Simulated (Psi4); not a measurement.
Single-point calculation of GeF2

The run: single-point calculation of GeF2, SMILES [F][Ge][F]. Method and program: HF/def2-TZVP, RHF (Psi4 1.11).

The geometry comes from this level: PBE0-D4/def2-TZVP.

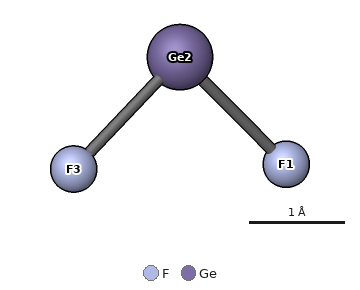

The structure (ball-and-stick view, seen at a tilt; atoms are numbered from 1 in the order of the input). Sticks mark near contacts. Bond lengths as drawn: F–Ge 1.74 Å.

Results in brief

- outcome: converged
- total energy: −2274.415302 hartree
- basis functions: 110
- HOMO: −11.75 eV
- LUMO: 0.45 eV
- dipole moment: 2.70 D
- hardware: 1 thread of Intel Xeon @ 3.00GHz (Skylake/Cascade Lake), 64 GiB of memory available, shared host
- wall time: 2.6 s
- peak memory: 0.26 GiB

Input file (calc.in)
```
memory 1600 mb

molecule {
  0 1
  F     -0.675900    -1.101800    -0.497500
  Ge     0.637500    -0.295200     0.320200
  F      0.027600     1.332100     0.164100
  symmetry c1
}

set globals {
  basis def2-TZVP
  scf_type df
  guess modhuckel
}

e_tot, wfn = energy("hf", return_wfn=True)
```

Run as:
```bash
psi4 -i calc.in -o calc.out -n 1
```

What the program printed
```
Psi4 1.11 release

   => Loading Basis Set <=

    Name: DEF2-TZVP
    Role: ORBITAL
    Keyword: BASIS

         ---------------------------------------------------------
                                   SCF
                              RHF Reference
                        1 Threads,   1525 MiB Core
         ---------------------------------------------------------

  ==> Geometry <==

    Molecular point group: c1
    Full point group: Cs

    Geometry (in Angstrom), charge = 0, multiplicity = 1:

       Center              X                  Y                   Z               Mass
    ------------   -----------------  -----------------  -----------------  -----------------
         F           -1.179438767877    -0.950421019536     0.000000000000    18.998403162730
         GE           0.365695937142    -0.139979687084    -0.000000000000    73.921177761000
         F           -0.243453153324     1.495070127320     0.000000000000    18.998403162730

  Running in c1 symmetry.

  Rotational constants: A =      0.50496  B =      0.25883  C =      0.17112 [cm^-1]
  Rotational constants: A =  15138.21072  B =   7759.39511  C =   5129.94062 [MHz]
  Nuclear repulsion =  191.062717603408373

  Charge       = 0
  Multiplicity = 1
  Electrons    = 50
  Nalpha       = 25
  Nbeta        = 25

  ==> Algorithm <==

  SCF Algorithm Type is DF.
  DIIS enabled.
  MOM disabled.
  Fractional occupation disabled.
  Guess Type is MODHUCKEL.
  Energy threshold   = 1.00e-06
  Density threshold  = 1.00e-06
  Integral threshold = 1.00e-12

  ==> Primary Basis <==

  Basis Set: DEF2-TZVP
    Blend: DEF2-TZVP
    Number of shells: 38
    Number of basis functions: 110
    Number of Cartesian functions: 127
    Spherical Harmonics?: true
    Max angular momentum: 3

   => Loading Basis Set <=

    Name: (DEF2-TZVP AUX)
    Role: JKFIT
    Keyword: DF_BASIS_SCF

  ==> Integral Setup <==

  DFHelper Memory: AOs need 0.041 GiB; user supplied 1.118 GiB.
  SCF_SUBTYPE=INCORE selected. In-core MEM_DF algorithm will be used.
  Using in-core AOs.

  ==> MemDFJK: Density-Fitted J/K Matrices <==

    J tasked:                   Yes
    K tasked:                   Yes
    wK tasked:                   No
    Memory [MiB]:              1144
    Algorithm:                 Core
    Schwarz Cutoff:           1E-12
    Mask sparsity (%):       2.1322
    Fitting Condition:        1E-10

   => Auxiliary Basis Set <=

  Basis Set: (DEF2-TZVP AUX)
    Blend: DEF2-UNIVERSAL-JKFIT
    Number of shells: 110
    Number of basis functions: 420
    Number of Cartesian functions: 557
    Spherical Harmonics?: true
    Max angular momentum: 5

  Minimum eigenvalue in the overlap matrix is 7.8201478675E-03.
  Reciprocal condition number of the overlap matrix is 1.9068916552E-03.
    Using symmetric orthogonalization.

  ==> Pre-Iterations <==

   -------------------------------------------------------
    Irrep   Nso     Nmo     Nalpha   Nbeta   Ndocc  Nsocc
   -------------------------------------------------------
     A        110     110      25      25      25       0
   -------------------------------------------------------
    Total     110     110      25      25      25       0
   -------------------------------------------------------

  ==> Iterations <==

                           Total Energy        Delta E     RMS |[F,P]|

   @DF-RHF iter   1: -2273.79939138211557   -2.27380e+03   1.70309e-02 ADIIS/DIIS
   @DF-RHF iter   2: -2274.30048352008680   -5.01092e-01   8.09518e-03 ADIIS/DIIS
   @DF-RHF iter   3: -2274.40324898048902   -1.02765e-01   2.44606e-03 ADIIS/DIIS
   @DF-RHF iter   4: -2274.41485803306296   -1.16091e-02   2.15621e-04 ADIIS/DIIS
   @DF-RHF iter   5: -2274.41524254044180   -3.84507e-04   9.86888e-05 DIIS
   @DF-RHF iter   6: -2274.41529394254849   -5.14021e-05   2.76125e-05 DIIS
   @DF-RHF iter   7: -2274.41530112866621   -7.18612e-06   8.02783e-06 DIIS
   @DF-RHF iter   8: -2274.41530219139986   -1.06273e-06   1.18318e-06 DIIS
   @DF-RHF iter   9: -2274.41530221253061   -2.11307e-08   2.12620e-07 DIIS
  Energy and wave function converged.

  ==> Post-Iterations <==

    Orbital Energies [Eh]
    ---------------------

    Doubly Occupied:

       1A   -405.302781     2A    -52.205953     3A    -46.293721
       4A    -46.292328     5A    -46.291666     6A    -26.269400
       7A    -26.269382     8A     -7.251621     9A     -5.227362
      10A     -5.223044    11A     -5.220385    12A     -1.712700
      13A     -1.709213    14A     -1.701149    15A     -1.697252
      16A     -1.692496    17A     -1.556284    18A     -1.528667
      19A     -0.757909    20A     -0.666613    21A     -0.652832
      22A     -0.642887    23A     -0.620267    24A     -0.610746
      25A     -0.431957

    Virtual:

      26A      0.016356    27A      0.111744    28A      0.148216
      29A      0.334832    30A      0.347199    31A      0.348583
      32A      0.360485    33A      0.377992    34A      0.417516
      35A      0.437315    36A      0.515868    37A      0.542774
      38A      0.746147    39A      0.758644    40A      0.827210
      41A      0.849711    42A      0.853728    43A      0.886686
      44A      1.038133    45A      1.045555    46A      1.054998
      47A      1.100272    48A      1.175912    49A      1.175927
      50A      1.183725    51A      1.232711    52A      1.273831
      53A      1.285588    54A      1.291908    55A      1.321545
      56A      1.570019    57A      1.589820    58A      2.275204
      59A      2.307684    60A      2.328099    61A      2.382889
      62A      2.593905    63A      2.615038    64A      2.646208
      65A      2.690001    66A      2.773584    67A      2.786600
      68A      2.933745    69A      2.952772    70A      3.000068
      71A      3.041083    72A      3.138039    73A      3.735737
      74A      3.737401    75A      3.752072    76A      3.818848
      77A      3.924393    78A      3.965425    79A      4.192422
      80A      4.358371    81A      4.442828    82A      4.456298
      83A      5.369380    84A      6.014734    85A      7.397845
      86A      7.399474    87A      7.414528    88A      7.416068
      89A      7.416678    90A      7.418129    91A      7.420477
      92A      7.432155    93A      7.445124    94A      7.455811
      95A      7.457151    96A      7.468826    97A      7.503797
      98A      7.508960    99A      8.893162   100A      8.915287
     101A      8.919747   102A      8.937427   103A      9.089846
     104A      9.118908   105A      9.148392   106A      9.253644
     107A      9.453651   108A      9.515416   109A     58.637742
     110A     58.746295

    Final Occupation by Irrep:
              A
    DOCC [    25 ]
    NA   [    25 ]
    NB   [    25 ]

  @DF-RHF Final Energy: -2274.41530221253061

   => Energetics <=

    Nuclear Repulsion Energy =            191.0627176034083732
    One-Electron Energy =               -3555.2987243256093279
    Two-Electron Energy =                1089.8207045096698948
    Total Energy =                      -2274.4153022125310599

Computation Completed

Properties will be evaluated at   0.000000,   0.000000,   0.000000 [a0]

Properties computed using the SCF density matrix

 Multipole Moments:

 ------------------------------------------------------------------------------------
     Multipole            Electronic (a.u.)      Nuclear  (a.u.)        Total (a.u.)
 ------------------------------------------------------------------------------------

 L = 1.  Multiply by 2.5417464519 to convert [e a0] to [Debye]
 Dipole X            :          3.0788205           -2.0857990            0.9930215
 Dipole Y            :         -1.1786032            0.7983941           -0.3802090
 Dipole Z            :         -0.0000000            0.0000000           -0.0000000
 Magnitude           :                                                    1.0633206

 ------------------------------------------------------------------------------------

	total time  =          2 seconds =       0.03 minutes

    Psi4 run time: 0:00:01.39
```

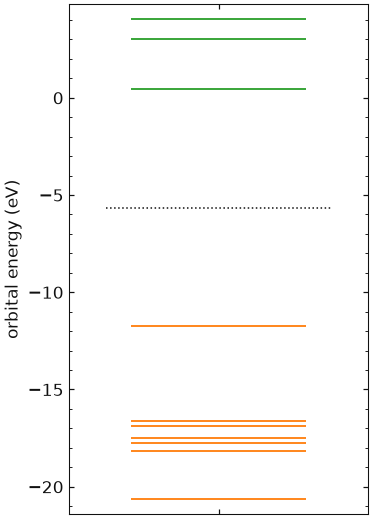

Orbital energies near the frontier; the dotted line parts filled from empty levels, and levels within 0.02 eV of each other stand side by side. Highest filled −11.75 eV, lowest empty 0.45 eV, 12.20 eV apart.
